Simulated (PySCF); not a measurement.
# CH₃S: one change and its effect

System: CH₃S, charge −1, SMILES C[S-].
Method of the first run: GIAO PBE0/cc-pVDZ NMR shielding, non-relativistic, gas phase (PySCF 2.14.0).

The geometry comes from this level: PBE0-D3(BJ)/def2-SVP. Text and figures count atoms from 1; the logs count them from 0 in places.

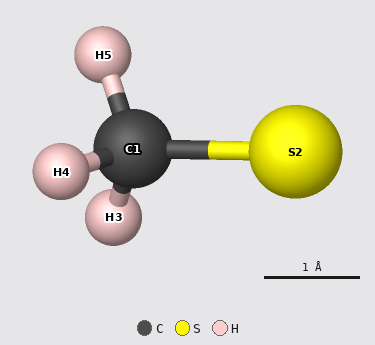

The structure as given in the input (ball-and-stick view, seen at a tilt; atoms are numbered from 1 in the order of the input).

## The input, the first run
```
{"job": {"kind": "nmr", "xc": "PBE0", "basis": "cc-pVDZ", "pop": true}, "charge": -1, "multiplicity": 1}
C     -0.071953    -0.026459    -0.019149
S      1.735498     0.083263    -0.022818
H     -0.487511    -0.676013    -0.824694
H     -0.499314    -0.440065     0.924645
H     -0.584621     0.954504    -0.154475
```

The first line tells a small driver script what to run in PySCF; the rest is the geometry in Å.

Launched with:
```bash
OMP_NUM_THREADS=1 python <driver script> task.json out
```

Hardware: 1 CPU thread, shared host.

## Output (the first run)
```
coarse grid: 4576 points
cycle   1  E = -437.8430453380  dE = -5.815e-02  |g| = 4.225e-01  |ddm| = 3.563e+00
cycle   2  E = -437.8624412549  dE = -1.940e-02  |g| = 3.856e-01  |ddm| = 2.344e+00
cycle   3  E = -437.9088030603  dE = -4.636e-02  |g| = 1.654e-02  |ddm| = 9.828e-01
cycle   4  E = -437.9088146818  dE = -1.162e-05  |g| = 1.635e-02  |ddm| = 5.366e-02
cycle   5  E = -437.9088897279  dE = -7.505e-05  |g| = 2.023e-03  |ddm| = 2.646e-02
cycle   6  E = -437.9088908546  dE = -1.127e-06  |g| = 3.413e-04  |ddm| = 3.955e-03
final grid: 39072 points
cycle   7  E = -437.9145021102  dE = -2.303e-06  |g| = 5.482e-03  |ddm| = 2.993e-02
cycle   8  E = -437.9144956575  dE =  6.453e-06  |g| = 7.290e-03  |ddm| = 2.110e-02
cycle   9  E = -437.9145100768  dE = -1.442e-05  |g| = 4.339e-04  |ddm| = 1.194e-02
cycle  10  E = -437.9145101350  dE = -5.819e-08  |g| = 3.509e-05  |ddm| = 8.915e-04
cycle  11  E = -437.9145101353  dE = -3.805e-10  |g| = 1.144e-05  |ddm| = 1.072e-04
converged SCF energy = -437.9145101353

GIAO shielding tensors (ppm)
atom      isotropic    diamagn.    paramagn.     s11        s22        s33       span
  0 C      173.569     240.592     -67.022    161.402    161.558    197.747     36.345
  1 S      754.650    1057.008    -302.358    641.396    641.434    981.118    339.723
  2 H       29.507      29.587      -0.080     23.838     27.487     37.195     13.357
  3 H       29.507      29.596      -0.089     23.849     27.484     37.187     13.337
  4 H       29.504      29.611      -0.107     23.828     27.485     37.197     13.369
```

The second run used a changed input.

## The two runs side by side

| quantity | the first run | the second run |
| --- | --- | --- |
| outcome | converged | converged |
| total energy (hartree) | −437.914510 | −437.939922 |
| HOMO (eV) | 1.33 | 0.26 |
| LUMO (eV) | 7.07 | 3.31 |
| shielding of C1 (ppm) | 173.6 | 172.4 |
| shielding of S2 (ppm) | 754.6 | 735.4 |
| shielding of H3 (ppm) | 29.5 | 28.7 |
| shielding of H4 (ppm) | 29.5 | 28.7 |
| shielding of H5 (ppm) | 29.5 | 28.7 |
| SCF iterations | 11 | 12 |
| basis functions | 47 | 77 |
| wall time (shared host) | 1.8 s | 2.8 s |

Which change of the input explains these differences?

The change (lines with − go, lines with + come):
```diff
-"basis": "cc-pVDZ"
+"basis": "aug-cc-pVDZ"
```

The total energy of the second run is 15.9 kcal/mol lower, which measures the change of settings and not a stability. The HOMO goes from 1.33 to 0.26 eV. The LUMO goes from 7.07 to 3.31 eV. Of all shieldings, the largest change is that of S2, by −19.3 ppm. Diffuse functions give room to the loosely bound empty orbitals, which lowers the LUMO. The SCF takes 12 iterations against 11. The basis functions go from 47 to 77.

## Output (the second run)
```
coarse grid: 4576 points
cycle   1  E = -437.8581392061  dE = -7.085e-02  |g| = 4.155e-01  |ddm| = 3.764e+00
cycle   2  E = -437.7931826926  dE =  6.496e-02  |g| = 6.172e-01  |ddm| = 2.535e+00
cycle   3  E = -437.9340867473  dE = -1.409e-01  |g| = 2.362e-02  |ddm| = 1.497e+00
cycle   4  E = -437.9342358005  dE = -1.491e-04  |g| = 1.152e-02  |ddm| = 7.577e-02
cycle   5  E = -437.9342799394  dE = -4.414e-05  |g| = 2.329e-03  |ddm| = 2.758e-02
cycle   6  E = -437.9342813135  dE = -1.374e-06  |g| = 1.233e-03  |ddm| = 6.110e-03
final grid: 39072 points
cycle   7  E = -437.9399162198  dE = -4.352e-06  |g| = 4.377e-03  |ddm| = 4.915e-02
cycle   8  E = -437.9399125525  dE =  3.667e-06  |g| = 5.627e-03  |ddm| = 1.967e-02
cycle   9  E = -437.9399215656  dE = -9.013e-06  |g| = 4.072e-04  |ddm| = 1.045e-02
cycle  10  E = -437.9399216243  dE = -5.864e-08  |g| = 7.675e-05  |ddm| = 7.798e-04
cycle  11  E = -437.9399216260  dE = -1.732e-09  |g| = 2.272e-05  |ddm| = 2.229e-04
cycle  12  E = -437.9399216262  dE = -1.933e-10  |g| = 3.872e-06  |ddm| = 7.725e-05
converged SCF energy = -437.9399216262

GIAO shielding tensors (ppm)
atom      isotropic    diamagn.    paramagn.     s11        s22        s33       span
  0 C      172.438     219.851     -47.413    159.240    159.384    198.691     39.451
  1 S      735.363    1051.138    -315.775    606.152    606.198    993.739    387.587
  2 H       28.658      29.217      -0.559     22.541     26.944     36.487     13.946
  3 H       28.657      29.150      -0.492     22.550     26.943     36.479     13.929
  4 H       28.655      29.160      -0.506     22.533     26.943     36.489     13.956
```

For both runs: The highest filled orbital lies above zero: either the extra electron isn't bound at this level, or the self-interaction error of the functional lifts the level.

Hardware for the timed runs behind this: one thread of Arm Neoverse V1. The machines were shared with other jobs.
